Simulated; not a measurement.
# Ga (alpha): from the first guess to the electronic structure

What volume does Ga (alpha) take, and is it a metal or an insulator at this level? The pressure is brought towards zero step by step, and the electronic structure follows.

Computed with an electronic-structure code (DFT r²SCAN, scalar-relativistic, plane waves, PAW (the target; the first runs use scalar-relativistic PBE), unless a step's input says otherwise).

## 1. The system as given

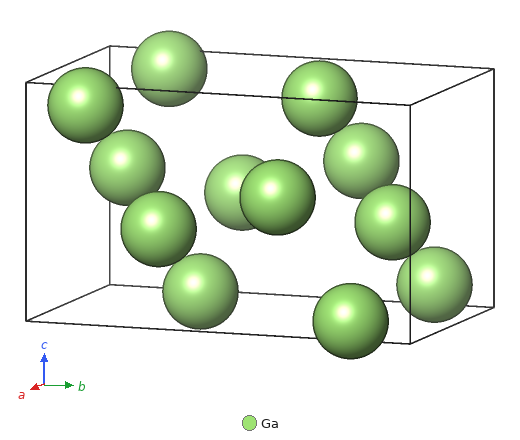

The starting structure, seen slightly off an axis (gallium green). The cell drawn here is the conventional one.

Structure file:

```xyz
4
Lattice="2.2615 -3.8305 0.0000 2.2615 3.8305 0.0000 0.0000 0.0000 4.5240" Properties=species:S:1:pos:R:3 pbc="T T T"
Ga    2.2615    1.1867    2.6284
Ga    2.2615   -1.1867    1.8956
Ga    2.2615   -2.6438    4.1576
Ga    2.2615    2.6438    0.3664
```

## 2. Relaxing cell and atoms (PBE, 6×6×4 mesh)

File input.yaml:

```yaml
crystal:
  lattice:
    - [2.2615, -3.8305, 0.0]
    - [2.2615, 3.8305, 0.0]
    - [0.0, 0.0, 4.524]
  atoms:
    - { symbol: Ga, position: [0.3451, 0.6549, 0.581] }
    - { symbol: Ga, position: [0.6549, 0.3451, 0.419] }
    - { symbol: Ga, position: [0.8451, 0.1549, 0.919] }
    - { symbol: Ga, position: [0.1549, 0.8451, 0.081] }
basis:
  ecutwfc: 420
  ecutrho_ratio: 4
kpoints:
  mp_grid: { grid: [6, 6, 4] }
hamiltonian:
  xc: pbe
scf:
  occupations: { method: gaussian, width: 0.05 }
output:
  forces: true
  stress: true
  eigenvalues: true
relax:
  f_tol: 0.03
  max_steps: 60
  cell: { stress_tol: 0.3 }
```

What it wrote, shortened:

```text
Warning: RAYON_NUM_THREADS=8 ignored (pool sized by the plan → 8); use --threads N
[...]
Pseudopotentials: kind: paw
Pseudopotential: Ga, paw, valence charge 13, recommended cutoff 420 eV (normal), Ga.paw
Functional definition: PBE
[...]
Crystal: 4 atoms, lattice volume = 78.380 Å³
Basis set: ecut = 420 eV, 1517 PW (Γ), exchange–correlation on 60×60×64 points (8 copies of the dense FFT grid, shifted against one another)
Bands: 32, of which v1, the nominal top of the filled ones, is band 26 counted from 1 (25 counted from 0)
Symmetry: 8 space group operations
Space group: Cmce (ITA 64), of the structure as read, at distance tolerance 4.3e-5 Å
k-points: 39 of 144
[...]
SCF iter   1: F=—  HF=-15132.120277 eV  |F-HF|=—  |Δ(HF+E_count)|=         —  Δρ=1.44e-3  dr2=1.70e-3  ethr=1.77e-3  ⟨swp⟩=5.9  Hψ=4776  notcnv=0  defer=1
[...]
relax step   1: F+E_penalty+E_count = -15132.11789468 eV  Δ(F+E_penalty+E_count) = +0.000e0 eV  max|allowed force component| = 1.308e-1 eV/Å  Δτ_max = 0.0000 Å  P = +1.964 GPa  Ω = 78.380 Å³  (6 SCF iters, dr2 threshold 1.00e-7 eV, accepted)
[...]
relax step   3: F+E_penalty+E_count = -15132.13724035 eV  Δ(F+E_penalty+E_count) = -1.498e-3 eV  max|allowed force component| = 5.040e-3 eV/Å  Δτ_max = 0.0030 Å  P = -0.005 GPa  Ω = 81.244 Å³  energy of the carried Pulay correction = -8.296e-4 eV  (5 SCF iters, dr2 threshold 4.00e-7 eV, accepted)
[...]
SCF converged after 6 iterations
Free energy (F): -15132.138000 eV
[...]
E sigma→0 (E₀):  -15132.137291 eV
Entropy (-TS):   -0.001419 eV (-0.355 meV/atom)
Fermi energy:    8.492840 eV
[...]
--- Forces (eV/Å), atoms counted from 1 ---
  atom   1  Ga     0.00000000     0.00153734     0.00496647
  atom   2  Ga    -0.00000000    -0.00153734    -0.00496647
  atom   3  Ga     0.00000000     0.00153734    -0.00496647
  atom   4  Ga    -0.00000000    -0.00153734     0.00496647
[...]
--- Stress (GPa, compression-positive) ---
       -0.090298       0.000000       0.000000
        0.000000       0.075199       0.000000
        0.000000       0.000000      -0.015924
  P = ⅓ Tr σ = -0.0103 GPa (-0.103 kbar)
--- Band table (eV; the first three rows and the last of 39) ---
[...]
--- Relaxed structure (3 steps of the walk, 3 accepted, 1 SCFs on fresh bases) ---
  F+E_penalty+E_count = -15132.13800015 eV   max|allowed force component| = 4.966e-3 eV/Å   (the final SCF, on the basis selected at the relaxed cell)
  cell:  # Å, volume = 81.2439 Å³
    - [2.289211258907872, -3.858794246865798, 1.5597273879019984e-33]
    - [2.289211258907872, 3.858794246865798, -2.5774643031581028e-33]
    - [-1.0179619289450842e-33, -2.4431086294682024e-33, 4.598577240024037]
  atoms:
    - { symbol: Ga, position: [0.34366350888915714, 0.6563364911108427, 0.5835683764855604] }
    - { symbol: Ga, position: [0.6563364911108427, 0.34366350888915714, 0.41643162351443946] }
    - { symbol: Ga, position: [0.8436635088891571, 0.15633649111084275, 0.9164316235144396] }
    - { symbol: Ga, position: [0.15633649111084275, 0.8436635088891571, 0.0835683764855605] }
```

It took 1.6 s on 8 threads of an x86-64 CPU, shared host; peak memory 0.57 GiB.

Relaxation path:

| step | energy from step 1 (meV/atom) | largest force component (eV/Å) | pressure (GPa) | volume (Å³/atom) |
| --- | --- | --- | --- | --- |
| 1 | 0.0 | 0.131 | 1.96 | 19.595 |
| 2 | -4.5 | 0.051 | 0.36 | 20.173 |
| 3 | -4.8 | 0.005 | -0.01 | 20.311 |
| 4 | -5.0 | 0.005 | -0.01 | 20.311 |

Step 1 is the start. Step 4 repeats the geometry before it on a plane-wave basis chosen anew for the final cell, which shifts the energy by -0.2 meV/atom. The run keeps the 8 symmetry operations that it found, so it can't reach a distortion that breaks them.

Read off: volume 20.311 Å³/atom, pressure -0.01 GPa, a metal on this mesh.

## 3. First run at r²SCAN

File input.yaml:

```yaml
crystal:
  lattice:
    - [2.2892112589, -3.8587942469, 0.0]
    - [2.2892112589, 3.8587942469, 0.0]
    - [0.0, 0.0, 4.59857724]
  atoms:
    - { symbol: Ga, position: [0.3436635089, 0.6563364911, 0.5835683765] }
    - { symbol: Ga, position: [0.6563364911, 0.3436635089, 0.4164316235] }
    - { symbol: Ga, position: [0.8436635089, 0.1563364911, 0.9164316235] }
    - { symbol: Ga, position: [0.1563364911, 0.8436635089, 0.0835683765] }
basis:
  ecutwfc: 500
  ecutrho_ratio: 4
kpoints:
  mp_grid: { grid: [10, 10, 10] }
hamiltonian:
  xc: r2scan
scf:
  occupations: { method: gaussian, width: 0.05 }
output:
  forces: true
  stress: true
  eigenvalues: true
relax:
  f_tol: 0.02
  max_steps: 40
  cell: { stress_tol: 0.2, fix: [volume] }
```

What it wrote, shortened:

```text
Warning: RAYON_NUM_THREADS=8 ignored (pool sized by the plan → 8); use --threads N
[...]
[... 1 set-up line as earlier in the session ...]
Pseudopotential: Ga, paw, valence charge 13, recommended cutoff 500 eV (meta_gga), Ga.paw
Functional definition: r2SCAN
[...]
Crystal: 4 atoms, lattice volume = 81.244 Å³
Basis set: ecut = 500 eV, 2087 PW (Γ), exchange–correlation on 144×144×144 points (64 copies of the dense FFT grid, shifted against one another)
Bands: 32, of which v1, the nominal top of the filled ones, is band 26 counted from 1 (25 counted from 0)
[... 2 set-up lines as earlier in the session ...]
k-points: 186 of 1000
[...]
SCF iter   1: F=—  HF=-15161.010534 eV  |F-HF|=—  |Δ(HF+E_count)|=         —  Δρ=1.08e-2  dr2=3.97e-2  dr2_τ=3.84e-3  ethr=1.77e-3  ⟨swp⟩=5.9  Hψ=23719  notcnv=0  defer=10
[...]
  atom   4  Ga     0.00000000    -0.01620852     0.00740916
[...]
--- Stress (GPa, compression-positive) ---
       -2.986678       0.000000       0.000000
        0.000000      -2.937055       0.000000
        0.000000       0.000000      -3.156856
  P = ⅓ Tr σ = -3.0269 GPa (-30.269 kbar)
--- Band table (eV; the first three rows and the last of 186) ---
[...]
--- Relaxed structure (1 steps of the walk, 1 accepted, 1 SCFs on fresh bases) ---
  F+E_penalty+E_count = -15161.02580315 eV   max|allowed force component| = 1.621e-2 eV/Å   (the final SCF, on the basis selected at the relaxed cell)
  cell:  # Å, volume = 81.2439 Å³
    - [2.2892112589, -3.8587942469, 0.0]
    - [2.2892112589, 3.8587942469, 0.0]
    - [0.0, 0.0, 4.59857724]
  atoms:
    - { symbol: Ga, position: [0.3436635089, 0.6563364911, 0.5835683764999999] }
    - { symbol: Ga, position: [0.6563364911, 0.3436635089, 0.41643162349999996] }
    - { symbol: Ga, position: [0.8436635089, 0.15633649110000009, 0.9164316234999997] }
    - { symbol: Ga, position: [0.15633649110000009, 0.8436635089, 0.08356837649999999] }
```

Wall time 5.7 s (8 threads of an x86-64 CPU, shared host); peak memory 1 GiB.

Relaxation path:

| step | energy from step 1 (meV/atom) | largest force component (eV/Å) | pressure (GPa) | volume (Å³/atom) |
| --- | --- | --- | --- | --- |
| 1 | 0.0 | 0.016 | -3.03 | 20.311 |
| 2 | 0.0 | 0.016 | -3.03 | 20.311 |

Step 1 is the start. Step 2 repeats the geometry before it on a plane-wave basis chosen anew for the final cell, which leaves the energy as it was. The run keeps the 8 symmetry operations that it found, so it can't reach a distortion that breaks them.

In short: volume 20.311 Å³/atom, pressure -3.03 GPa, metallic.

## 4. Next volume: 19.901 Å³/atom, shape and atoms relaxed

input.yaml, as its differences from that of step 3:

```diff
@@ -2,5 +2,5 @@
   lattice:
-    - [2.2892112589, -3.8587942469, 0.0]
-    - [2.2892112589, 3.8587942469, 0.0]
-    - [0.0, 0.0, 4.59857724]
+    - [2.2737084453, -3.8326620288, 0.0]
+    - [2.2737084453, 3.8326620288, 0.0]
+    - [0.0, 0.0, 4.5674351226]
   atoms:
@@ -24,4 +24,4 @@
 relax:
-  f_tol: 0.02
+  f_tol: 0.01
   max_steps: 40
-  cell: { stress_tol: 0.2, fix: [volume] }
+  cell: { stress_tol: 0.1, fix: [volume] }
```

What it wrote, shortened:

```text
Warning: RAYON_NUM_THREADS=8 ignored (pool sized by the plan → 8); use --threads N
[...]
[... 3 set-up lines as earlier in the session ...]
[...]
Crystal: 4 atoms, lattice volume = 79.605 Å³
Basis set: ecut = 500 eV, 2029 PW (Γ), exchange–correlation on 144×144×144 points (64 copies of the dense FFT grid, shifted against one another)
Bands: 32, of which v1, the nominal top of the filled ones, is band 26 counted from 1 (25 counted from 0)
[... 2 set-up lines as earlier in the session ...]
k-points: 186 of 1000
[...]
SCF iter   1: F=—  HF=-15161.033614 eV  |F-HF|=—  |Δ(HF+E_count)|=         —  Δρ=1.10e-2  dr2=4.10e-2  dr2_τ=4.21e-3  ethr=1.77e-3  ⟨swp⟩=5.8  Hψ=23798  notcnv=0  defer=9
[...]
--- Stress (GPa, compression-positive) ---
       -1.996367       0.000000       0.000000
        0.000000      -2.033538       0.000000
        0.000000       0.000000      -1.991955
  P = ⅓ Tr σ = -2.0073 GPa (-20.073 kbar)
--- Band table (eV; the first three rows and the last of 186) ---
[...]
--- Relaxed structure (2 steps of the walk, 2 accepted, 1 SCFs on fresh bases) ---
  F+E_penalty+E_count = -15161.05171564 eV   max|allowed force component| = 6.751e-3 eV/Å   (the final SCF, on the basis selected at the relaxed cell)
  cell:  # Å, volume = 79.6045 Å³
    - [2.2740279509031183, -3.838998734760065, 0.0]
    - [2.2740279509031183, 3.838998734760065, 0.0]
    - [0.0, 0.0, 4.559255374397525]
  atoms:
    - { symbol: Ga, position: [0.3437909557698954, 0.6562090442301046, 0.5837293265959924] }
    - { symbol: Ga, position: [0.6562090442301046, 0.3437909557698954, 0.4162706734040077] }
    - { symbol: Ga, position: [0.8437909557698953, 0.15620904423010473, 0.9162706734040075] }
    - { symbol: Ga, position: [0.15620904423010473, 0.8437909557698953, 0.0837293265959923] }
```

Run time: 7.9 s. Hardware: 8 threads of an x86-64 CPU, shared host; peak memory 1.1 GiB.

Relaxation path:

| step | energy from step 1 (meV/atom) | largest force component (eV/Å) | pressure (GPa) | volume (Å³/atom) |
| --- | --- | --- | --- | --- |
| 1 | 0.0 | 0.010 | -1.99 | 19.901 |
| 2 | 0.0 | 0.007 | -2.01 | 19.901 |
| 3 | 0.0 | 0.007 | -2.01 | 19.901 |

Step 1 is the start. Step 3 repeats the geometry before it on a plane-wave basis chosen anew for the final cell, which leaves the energy as it was.

In short: volume 19.901 Å³/atom, pressure -2.01 GPa, a metal on this mesh.

## 5. Next volume: 19.209 Å³/atom, shape and atoms relaxed

File input.yaml:

```yaml
crystal:
  lattice:
    - [2.2473696865, -3.7939944316, 0.0]
    - [2.2473696865, 3.7939944316, 0.0]
    - [0.0, 0.0, 4.505807555]
  atoms:
    - { symbol: Ga, position: [0.3437909558, 0.6562090442, 0.5837293266] }
    - { symbol: Ga, position: [0.6562090442, 0.3437909558, 0.4162706734] }
    - { symbol: Ga, position: [0.8437909558, 0.1562090442, 0.9162706734] }
    - { symbol: Ga, position: [0.1562090442, 0.8437909558, 0.0837293266] }
basis:
  ecutwfc: 500
  ecutrho_ratio: 4
kpoints:
  mp_grid: { grid: [10, 10, 10] }
hamiltonian:
  xc: r2scan
scf:
  occupations: { method: gaussian, width: 0.05 }
output:
  forces: true
  stress: true
  eigenvalues: true
relax:
  f_tol: 0.04
  max_steps: 40
  cell: { stress_tol: 0.4, fix: [volume] }
```

What it wrote, shortened:

```text
Warning: RAYON_NUM_THREADS=8 ignored (pool sized by the plan → 8); use --threads N
[...]
[... 3 set-up lines as earlier in the session ...]
[...]
Crystal: 4 atoms, lattice volume = 76.838 Å³
Basis set: ecut = 500 eV, 1949 PW (Γ), exchange–correlation on 144×144×144 points (64 copies of the dense FFT grid, shifted against one another)
Bands: 32, of which v1, the nominal top of the filled ones, is band 26 counted from 1 (25 counted from 0)
[... 2 set-up lines as earlier in the session ...]
k-points: 186 of 1000
[...]
SCF iter   1: F=—  HF=-15161.046812 eV  |F-HF|=—  |Δ(HF+E_count)|=         —  Δρ=1.12e-2  dr2=4.11e-2  dr2_τ=4.96e-3  ethr=1.77e-3  ⟨swp⟩=5.9  Hψ=23911  notcnv=0  defer=6
[...]
  atom   4  Ga    -0.00000000     0.01014486     0.01255682
[...]
--- Stress (GPa, compression-positive) ---
       -0.110018       0.000000       0.000000
        0.000000       0.170735       0.000000
        0.000000       0.000000       0.048077
  P = ⅓ Tr σ = 0.0363 GPa (0.363 kbar)
--- Band table (eV; the first three rows and the last of 186) ---
[...]
--- Relaxed structure (1 steps of the walk, 1 accepted, 1 SCFs on fresh bases) ---
  F+E_penalty+E_count = -15161.06937545 eV   max|allowed force component| = 1.256e-2 eV/Å   (the final SCF, on the basis selected at the relaxed cell)
  cell:  # Å, volume = 76.8376 Å³
    - [2.2473696865, -3.7939944316, 0.0]
    - [2.2473696865, 3.7939944316, 0.0]
    - [0.0, 0.0, 4.505807555]
  atoms:
    - { symbol: Ga, position: [0.34379095579999996, 0.6562090442, 0.5837293266] }
    - { symbol: Ga, position: [0.6562090442, 0.34379095579999996, 0.41627067340000007] }
    - { symbol: Ga, position: [0.8437909558000001, 0.15620904419999998, 0.9162706734000001] }
    - { symbol: Ga, position: [0.15620904419999998, 0.8437909558000001, 0.0837293266] }
```

Run time: 5.5 s. Hardware: 8 threads of an x86-64 CPU, shared host; peak memory 1 GiB.

How the relaxation went:

| step | energy from step 1 (meV/atom) | largest force component (eV/Å) | pressure (GPa) | volume (Å³/atom) |
| --- | --- | --- | --- | --- |
| 1 | 0.0 | 0.013 | 0.04 | 19.209 |
| 2 | 0.0 | 0.013 | 0.04 | 19.209 |

Step 1 is the start. Step 2 repeats the geometry before it on a plane-wave basis chosen anew for the final cell, which leaves the energy as it was. The run keeps the 8 symmetry operations that it found, so it can't reach a distortion that breaks them.

Result: volume 19.209 Å³/atom, pressure 0.04 GPa, metallic.

## 6. Next volume: 19.221 Å³/atom, shape and atoms relaxed

input.yaml, as its differences from that of step 5:

```diff
@@ -2,5 +2,5 @@
   lattice:
-    - [2.2473696865, -3.7939944316, 0.0]
-    - [2.2473696865, 3.7939944316, 0.0]
-    - [0.0, 0.0, 4.505807555]
+    - [2.2478050661, -3.7947294364, 0.0]
+    - [2.2478050661, 3.7947294364, 0.0]
+    - [0.0, 0.0, 4.5066804583]
   atoms:
@@ -24,4 +24,4 @@
 relax:
-  f_tol: 0.04
+  f_tol: 0.01
   max_steps: 40
-  cell: { stress_tol: 0.4, fix: [volume] }
+  cell: { stress_tol: 0.1, fix: [volume] }
```

What it wrote, shortened:

```text
Warning: RAYON_NUM_THREADS=8 ignored (pool sized by the plan → 8); use --threads N
[...]
[... 3 set-up lines as earlier in the session ...]
[...]
Crystal: 4 atoms, lattice volume = 76.882 Å³
Basis set: ecut = 500 eV, 1949 PW (Γ), exchange–correlation on 144×144×144 points (64 copies of the dense FFT grid, shifted against one another)
Bands: 32, of which v1, the nominal top of the filled ones, is band 26 counted from 1 (25 counted from 0)
[... 2 set-up lines as earlier in the session ...]
k-points: 186 of 1000
[...]
SCF iter   1: F=—  HF=-15161.046883 eV  |F-HF|=—  |Δ(HF+E_count)|=         —  Δρ=1.12e-2  dr2=4.11e-2  dr2_τ=4.94e-3  ethr=1.77e-3  ⟨swp⟩=5.9  Hψ=23901  notcnv=0  defer=7
[...]
       -0.058700       0.000000       0.000000
        0.000000      -0.032260       0.000000
        0.000000       0.000000       0.030203
  P = ⅓ Tr σ = -0.0203 GPa (-0.203 kbar)
--- Band table (eV; the first three rows and the last of 186) ---
[...]
--- Relaxed structure (2 steps of the walk, 2 accepted, 1 SCFs on fresh bases) ---
  F+E_penalty+E_count = -15161.06953781 eV   max|allowed force component| = 8.683e-3 eV/Å   (the final SCF, on the basis selected at the relaxed cell)
  cell:  # Å, volume = 76.8823 Å³
    - [2.2455499253448052, -3.799743247009556, 2.4193989196192772e-34]
    - [2.2455499253448052, 3.799743247009556, -4.455598697903602e-34]
    - [-2.041213868671945e-34, -4.08242773734389e-34, 4.505253791491913]
  atoms:
    - { symbol: Ga, position: [0.344011618498934, 0.6559883815010659, 0.5839873054807564] }
    - { symbol: Ga, position: [0.6559883815010659, 0.344011618498934, 0.41601269451924355] }
    - { symbol: Ga, position: [0.8440116184989341, 0.1559883815010658, 0.9160126945192437] }
    - { symbol: Ga, position: [0.1559883815010658, 0.8440116184989341, 0.08398730548075649] }
```

It took 7.8 s on 8 threads of an x86-64 CPU, shared host; peak memory 1 GiB.

Step by step:

| step | energy from step 1 (meV/atom) | largest force component (eV/Å) | pressure (GPa) | volume (Å³/atom) |
| --- | --- | --- | --- | --- |
| 1 | 0.0 | 0.012 | 0.00 | 19.221 |
| 2 | 0.0 | 0.009 | -0.02 | 19.221 |
| 3 | 0.0 | 0.009 | -0.02 | 19.221 |

Step 1 is the start. Step 3 repeats the geometry before it on a plane-wave basis chosen anew for the final cell, which leaves the energy as it was.

Read off: volume 19.221 Å³/atom, pressure -0.02 GPa, metallic.

## 7. Pressure against volume so far

| step | level | mesh | relaxed | volume (Å³/atom) | pressure (GPa) |
| --- | --- | --- | --- | --- | --- |
| 2 | PBE | 6×6×4 | all | 20.311 | -0.01 |
| 3 | r²SCAN | 10×10×10 | shape, atoms | 20.311 | -3.03 |
| 4 | r²SCAN | 10×10×10 | shape, atoms | 19.901 | -2.01 |
| 5 | r²SCAN | 10×10×10 | shape, atoms | 19.209 | 0.04 |
| 6 | r²SCAN | 10×10×10 | shape, atoms | 19.221 | -0.02 |

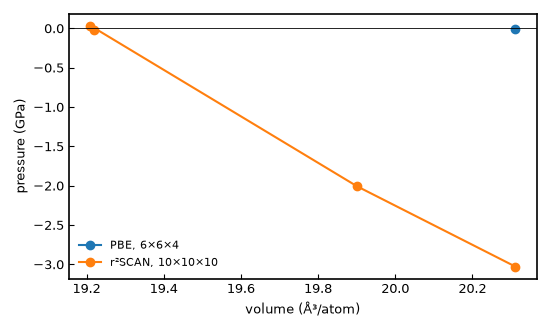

Pressure against volume, run by run.

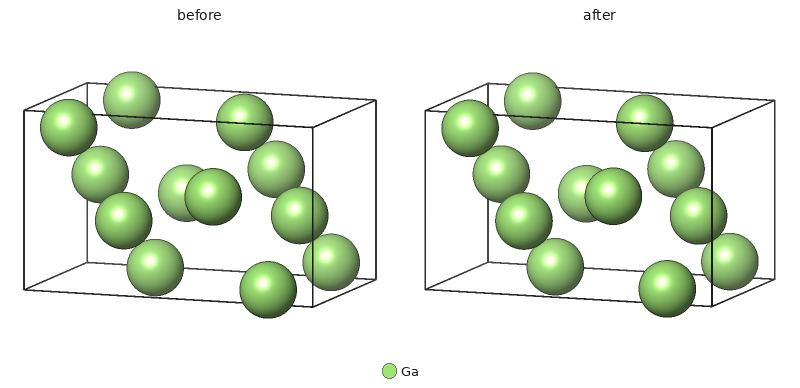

Before and after, drawn at the same scale. Drawn in the start's conventional cell.

How the cell compares, before and after:

| cell as typed | before | after | change |
| --- | --- | --- | --- |
| a (Å) | 4.448 | 4.414 | -0.8 % |
| b (Å) | 4.448 | 4.414 | -0.8 % |
| c (Å) | 4.524 | 4.505 | -0.4 % |
| γ (°) | 118.89 | 118.84 | -0.05° |
| volume (Å³/atom) | 19.595 | 19.221 | -1.9 % |
| shortest distance (Å) | 2.484 | 2.489 | +0.2 % |
| space group | Cmce | Cmce | same |

(Continued in part 2 of 2.)
